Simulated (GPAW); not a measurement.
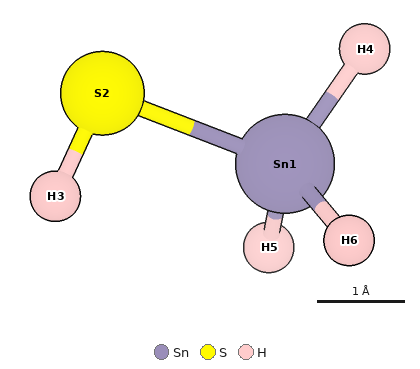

The structure (ball-and-stick view, seen at a tilt; atoms are numbered from 1 in the order of the input). Sticks mark near contacts.

Property calculation, with input and output: SnH₄S

System: SnH₄S (Sn(SH)H3), SMILES [H][Sn]([H])([H])[SH].
Method: GLLB-SC/dzp, scalar-relativistic datasets (GPAW 26.7.0).

The geometry comes from this level: GFN2-xTB. Figures and captions count atoms from 1; the log counts them from 0 in places.

The input (run.py)
```python
from ase import Atoms
from gpaw import GPAW

# Structure
molecule = Atoms('SnSHHHH',
    positions=[[  0.200320,  -0.012540,  -0.547580],
               [  0.253630,   0.008640,   1.840730],
               [ -1.059420,   0.065470,   1.998090],
               [  1.781600,  -0.013620,  -1.062170],
               [ -0.593590,   1.340570,  -1.129870],
               [ -0.582540,  -1.388520,  -1.099190]])
molecule.center(vacuum=4.5)

# DFT calculator
calc = GPAW(mode='lcao',
            basis='dzp',
            h=0.22,
            xc='GLLBSC',
            maxiter=60,
            poissonsolver={'name': 'fast'},
            txt='-')
molecule.calc = calc

energy = molecule.get_potential_energy()
print(f'Energy: {energy:.5f} eV')
homo, lumo = calc.get_homo_lumo()
print(f'HOMO: {homo:.3f} eV')
print(f'LUMO                    {lumo:.3f} eV')
print(f'Gap: {lumo - homo:.3f} eV')
calc.write('h4ssn.gpw')
```

Hardware: 1 thread of Intel Xeon @ 2.50GHz (Skylake/Cascade Lake), 12 GiB of memory available, shared host.

Command:
```bash
python3 -u run.py | tee run.out
```

What the program printed
```
___ ___ ___ _ _ _
 |   |   |_  | | | |
 | | | | | . | | | |
 |__ |  _|___|_____|  26.7.0
 |___|_|

units:  Angstrom and eV
cores:  1
OpenMP: False

Versions:
  Python: 3.12.14
  ASE:    3.29.0
  Numpy:  2.5.5
  Scipy:  1.18.1
  Libxc:  7.0.0

        _gpaw.cpython-312-x86_64-linux-gnu.so

Input parameters:
  basis: dzp
  h: 0.22
  maxiter: 60
  mode: lcao
  poissonsolver: {name: fast}
  xc: GLLBSC

System changes: positions, numbers, cell, pbc, initial_charges, initial_magmoms

Initialize ...

species:
  Sn:
    name:    Tin
    Z:       50.0
    valence: 14
    core:    36
    charge:  0.0  # [|e|]
    file:    Sn.GLLBSC.gz
    compensation charges:
      type: gauss
      rc: 0.38  # [Å]
      lmax: 2
    cutoffs:
      filter: 2.23  # [Å]
      core: 2.35  # [Å]
    projectors
    | kind |    occ | energy [eV] | rcut [Å] |
    |------|--------|-------------|----------|
    |   5s |  2.000 |     -11.581 |    1.201 |
    |   5p |  2.000 |      -5.035 |    1.270 |
    |   4d | 10.000 |     -27.256 |    1.185 |
    |    s |        |      15.630 |    1.201 |
    |    p |        |      22.176 |    1.270 |
    |    d |        |      -0.045 |    1.185 |

    LCAO basis set for Sn:
      Name: dzp
      File: Sn.dzp.basis.gz
      Number of radial functions: 7
      Number of spherical harmonics: 23
        l=0, rc=7.1250 Bohr: 5s-sz confined orbital
        l=1, rc=9.5469 Bohr: 5p-sz confined orbital
        l=2, rc=4.0625 Bohr: 4d-sz confined orbital
        l=0, rc=4.1250 Bohr: 5s-dz split-valence wave
        l=1, rc=5.6719 Bohr: 5p-dz split-valence wave
        l=2, rc=2.5938 Bohr: 4d-dz split-valence wave
        l=2, rc=9.5469 Bohr: d-type Gaussian polarization
      Number of RI-basis functions 0

  S:
    name:    Sulfur
    Z:       16.0
    valence: 6
    core:    10
    charge:  0.0  # [|e|]
    file:    S.GLLBSC.gz
    compensation charges:
      type: gauss
      rc: 0.24  # [Å]
      lmax: 2
    cutoffs:
      filter: 1.77  # [Å]
      core: 1.66  # [Å]
    projectors
    | kind |    occ | energy [eV] | rcut [Å] |
    |------|--------|-------------|----------|
    |   3s |  2.000 |     -20.260 |    0.974 |
    |   3p |  4.000 |     -10.120 |    0.979 |
    |    s |        |       6.952 |    0.974 |
    |    p |        |      17.091 |    0.979 |
    |    d |        |       0.000 |    0.900 |

    LCAO basis set for S:
      Name: dzp
      File: S.dzp.basis.gz
      Number of radial functions: 5
      Number of spherical harmonics: 13
        l=0, rc=5.5156 Bohr: 3s-sz confined orbital
        l=1, rc=6.9375 Bohr: 3p-sz confined orbital
        l=0, rc=3.0469 Bohr: 3s-dz split-valence wave
        l=1, rc=3.9375 Bohr: 3p-dz split-valence wave
        l=2, rc=6.9375 Bohr: d-type Gaussian polarization
      Number of RI-basis functions 0

  H:
    name:    Hydrogen
    Z:       1.0
    valence: 1
    core:    0
    charge:  0.0  # [|e|]
    file:    H.GLLBSC.gz
    compensation charges:
      type: gauss
      rc: 0.15  # [Å]
      lmax: 2
    cutoffs:
      filter: 0.85  # [Å]
      core: 0.53  # [Å]
    projectors
    | kind |    occ | energy [eV] | rcut [Å] |
    |------|--------|-------------|----------|
    |   1s |  1.000 |     -10.450 |    0.476 |
    |    s |        |      16.761 |    0.476 |
    |    p |        |       0.000 |    0.476 |

    LCAO basis set for H:
      Name: dzp
      File: H.dzp.basis.gz
      Number of radial functions: 3
      Number of spherical harmonics: 5
        l=0, rc=6.4219 Bohr: 1s-sz confined orbital
        l=0, rc=3.6094 Bohr: 1s-dz split-valence wave
        l=1, rc=6.4219 Bohr: p-type Gaussian polarization
      Number of RI-basis functions 0

Reference energy: -178824.077590  # eV

Spin-paired calculation

Convergence criteria:
 Maximum [total energy] change in last 3 cyles: 0.0005 eV / valence electron
 Maximum integral of absolute [dens]ity change: 0.0001 electrons / valence electron
 Maximum integral of absolute [eigenst]ate change: 4e-08 eV^2 / valence electron
 Maximum number of scf [iter]ations: 60
 (Square brackets indicate name in SCF output, whereas a 'c' in
 the SCF output indicates the quantity has converged.)

Symmetries present (total): 1

  ( 1  0  0)
  ( 0  1  0)
  ( 0  0  1)

1 k-point (Gamma)
1 k-point in the irreducible part of the Brillouin zone
       k-points in crystal coordinates                weights
   0:     0.00000000    0.00000000    0.00000000          1/1

Wave functions: LCAO
  Diagonalizer: Serial LAPACK
  Atomic Correction: dense with blas
  Data-type: float

Occupation numbers: # Zero width

Eigensolver
   LCAO using direct dense diagonalizer

Densities:
  Coarse grid: 52*52*56 grid
  Fine grid: 104*104*112 grid
  Total Charge: 0.000000

Density mixing:
  Method: separate
  Backend: msr1
  Linear mixing parameter: 0.05
  old densities: 10
  Width of damping distribution: 1.1
  Damping of long wavelength oscillations: 1  # (no daming)

Hamiltonian:
  XC and Coulomb potentials evaluated on a 104*104*112 grid
  Using the GLLBSC Exchange-Correlation functional
  Interpolation: tri-quintic (5. degree polynomial)
  Poisson solver: FastPoissonSolver using
    Stencil: 6*3+1=19 point O(h^6) finite-difference Laplacian
    FFT axes: []
    FST axes: [np.int64(0), np.int64(1), np.int64(2)]

XC parameters: GLLBSC functional being used consists of
  -----------------------------------------------------------------------
  | Weight | Module     | Description                                   |
  -----------------------------------------------------------------------
  |  1.000 | SCREENING  | GGA_X_PBE_SOL with 2 nearest neighbor stencil |
  |  1.000 | RESPONSE   | eps=0.0500 eV                                 |
  |  1.000 | XC         | GGA_C_PBE_SOL with 2 nearest neighbor stencil |
  -----------------------------------------------------------------------

Memory estimate:
  Process memory now: 243.73 MiB
  Calculator: 82.97 MiB
    Density: 56.67 MiB
      Arrays: 29.14 MiB
      Localized functions: 5.71 MiB
      Mixer: 21.83 MiB
    Hamiltonian: 19.50 MiB
      Arrays: 19.06 MiB
      XC: 0.00 MiB
      Poisson: 0.00 MiB
      vbar: 0.44 MiB
    Wavefunctions: 6.80 MiB
      C [qnM]: 0.01 MiB
      S, T [2 x qmm]: 0.05 MiB
      P [aqMi]: 0.00 MiB
      BasisFunctions: 6.74 MiB
      Eigensolver: 0.00 MiB

Total number of cores used: 1

Number of atoms: 6
Number of atomic orbitals: 56
Number of bands in calculation: 17
Number of valence electrons: 24
Bands to converge: occupied

... initialized

Initializing position-dependent things.

Density initialized from atomic densities
        .----------------------------.
       /|                            |
      / |                            |
     /  |                            |
    /   |                            |
   /    |                            |
  /     |                            |
 *      |                            |
 |      |                            |
 |      |       H  S                 |
 |      |                            |
 |      |                            |
 |      |        H Sn                |
 |      |             H              |
 |      |       H                    |
 |      .----------------------------.
 |     /                            /
 |    /                            /
 |   /                            /
 |  /                            /
 | /                            /
 |/                            /
 *----------------------------*

Atomic positions and initial magnetic moments

Positions:
   0 Sn     5.759740    5.875980    5.082290    ( 0.0000,  0.0000,  0.0000)
   1 S      5.813050    5.897160    7.470600    ( 0.0000,  0.0000,  0.0000)
   2 H      4.500000    5.953990    7.627960    ( 0.0000,  0.0000,  0.0000)
   3 H      7.341020    5.874900    4.567700    ( 0.0000,  0.0000,  0.0000)
   4 H      4.965830    7.229090    4.500000    ( 0.0000,  0.0000,  0.0000)
   5 H      4.976880    4.500000    4.530680    ( 0.0000,  0.0000,  0.0000)

Unit cell:
           periodic     x           y           z      points  spacing
  1. axis:    no    11.841020    0.000000    0.000000    52     0.2277
  2. axis:    no     0.000000   11.729090    0.000000    52     0.2256
  3. axis:    no     0.000000    0.000000   12.127960    56     0.2166

  Lengths:  11.841020  11.729090  12.127960
  Angles:   90.000000  90.000000  90.000000

Effective grid spacing dv^(1/3) = 0.2232

iter:   1 00:00:03   -25.800322        c
iter:   2 00:00:04   -24.051300        c -0.81
iter:   3 00:00:05   -23.194703        c -0.88
iter:   4 00:00:06   -20.895527        c -0.99
iter:   5 00:00:07   -20.956093        c -1.33
iter:   6 00:00:08   -20.440858        c -1.40
iter:   7 00:00:10   -20.389594        c -1.62
iter:   8 00:00:11   -20.290627        c -1.68
iter:   9 00:00:12   -20.247121        c -1.94
iter:  10 00:00:13   -20.235388        c -2.21
iter:  11 00:00:14   -20.225759        c -2.66
iter:  12 00:00:15   -20.226293c       c -3.32
iter:  13 00:00:17   -20.225496c       c -3.85
iter:  14 00:00:18   -20.225566c       c -4.07c

Converged after 14 iterations.

Dipole moment: (-0.170191, 0.009262, -0.309596) |e|*Ang

Energy contributions relative to reference atoms: (reference = -178824.077590)

Kinetic:        +39.655652
Potential:      -39.245780
External:        +0.000000
XC:             -20.766172
Entropy (-ST):   +0.000000
Local:           +0.130734
SIC:             +0.000000
--------------------------
Free energy:    -20.225566
Extrapolated:   -20.225566

GLLBSC response reference energy: -8.31268 eV (from HOMO)

 Band  Eigenvalues  Occupancy
    0    -27.77167    2.00000
    1    -27.72416    2.00000
    2    -27.71021    2.00000
    3    -27.55986    2.00000
    4    -27.55705    2.00000
    5    -19.66708    2.00000
    6    -14.39495    2.00000
    7    -11.56352    2.00000
    8    -10.03977    2.00000
    9     -9.85209    2.00000
   10     -9.33331    2.00000
   11     -8.31288    2.00000
   12     -2.20334    0.00000
   13     -0.83292    0.00000
   14     -0.51073    0.00000
   15     -0.25224    0.00000
   16      0.01611    0.00000

Fermi level: -5.25811

Gap: 6.110 eV
Transition (v -> c):
  (s=0, k=0, n=11, [0.00, 0.00, 0.00]) -> (s=0, k=0, n=12, [0.00, 0.00, 0.00])
No difference between direct/indirect transitions
Energy: -20.22557 eV
HOMO: -8.313 eV
LUMO                    -2.203 eV
Gap: 6.110 eV
Writing to h4ssn.gpw (mode='')
```

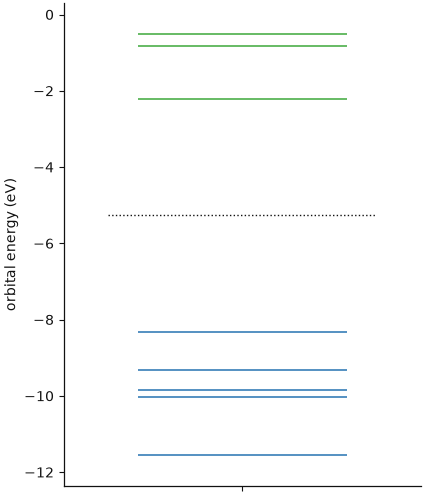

Orbital energies near the frontier; the dotted line parts filled from empty levels, and levels within 0.02 eV of each other stand side by side. Highest filled −8.31 eV, lowest empty −2.20 eV, 6.11 eV apart.

Summary

| quantity | value |
| --- | --- |
| outcome | converged |
| energy relative to the program's reference atoms | −20.2256 eV |
| basis functions | 56 |
| HOMO | −8.31 eV |
| LUMO | −2.20 eV |
| dipole moment | 1.70 D |
| wall time | 19 s |
| peak memory | 0.36 GiB |

Notes

On so coarse a grid the energy depends on the position of the molecule, which gives spurious forces.
